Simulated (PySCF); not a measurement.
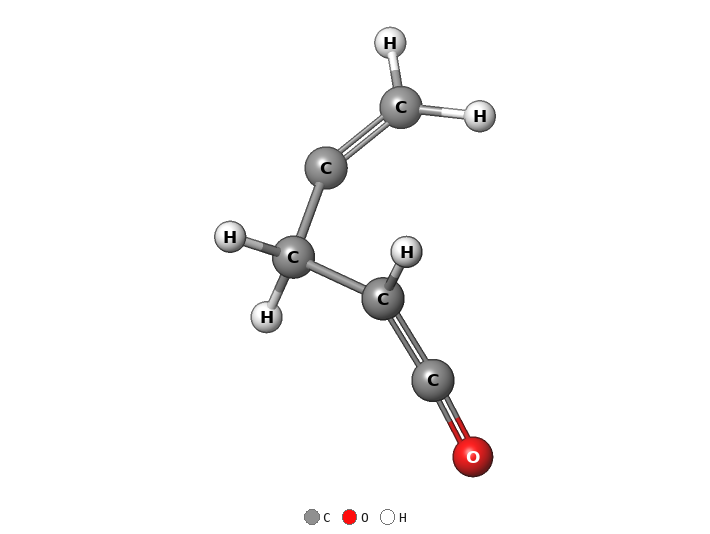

Charge 0, doublet. The geometry was computed by an optimisation with GFN2-xTB. No frequency run is at hand to confirm it as a minimum. Level of theory: UKS B3LYP, pcH-1 on C H O, non-relativistic (PySCF 2.14.0).

Predict the main results.

The species is C5H5O (`C=[C]CC=C=O`).
- ⟨S²⟩ of the determinant: 0.759
- isotropic g value: 2.00225

The PySCF run behind this (11 atoms in its input) took 26 s on one thread of AMD EPYC 7B13, with a peak memory of 0.78 GiB. The host was shared, so the time is rough.
